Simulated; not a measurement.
# Layer-resolved density of states of S/W(110)

The density of states of S/W(110), projected onto the atoms of each layer (PBE, 6 × 6 k-points in the plane). Symbols along the top name the layers, the dashed line is the Fermi level. The brightest or darkest 1 % of values share one colour.

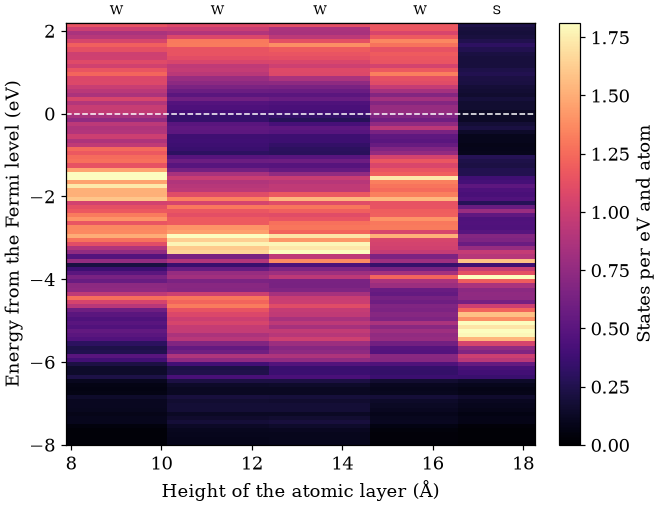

The filled S states in this window gather around −5.1 eV: 41 % of them lie within 0.75 eV of it. Within 1 eV of the Fermi level the W layer at 9.0 Å has the most states, 0.98 per eV and atom, and the S layer at 17.4 Å (one atom a cell, where full layers have four) the fewest, 0.16. There is one S atom to 28.2 Å² of surface. S sits on the upper face alone, in hollows; whether it would rather sit elsewhere isn't told here. The lower face is bare. Only some of the empty bands were computed, so the map stops below the last of them and may lack states near its top. Spin–orbit coupling is left out.

The run (relaxation of atoms and DOS, PBE, W16S, 17 atoms, k-mesh 6×6×1, cutoff 420 eV) took 6.6 min on 4 threads of Arm Neoverse V1, shared host.
